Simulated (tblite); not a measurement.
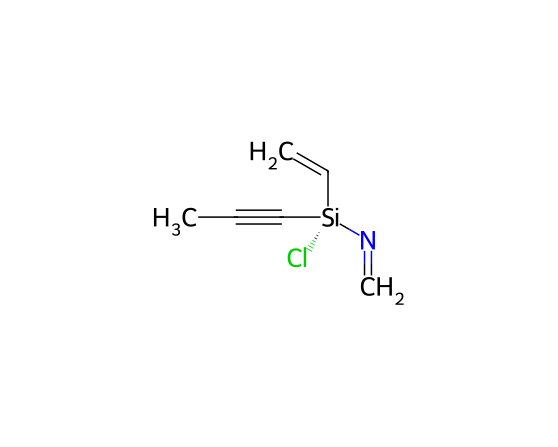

The picture comes from a calculation with tblite.

2D structure.

**Write the SMILES.**

C=C[Si@](Cl)(C#CC)N=C

**Give the formula, hydrogens included.**

C6H8ClNSi.

**An optimisation with GFN2-xTB gave a structure of which point group?**

C1.

Cost: the GFN2-xTB harmonic vibrations run behind this (17 atoms in its input) took 1.3 s of wall time on one thread of Arm Neoverse N1, with a peak memory of 0.18 GiB. The host was shared with other jobs.
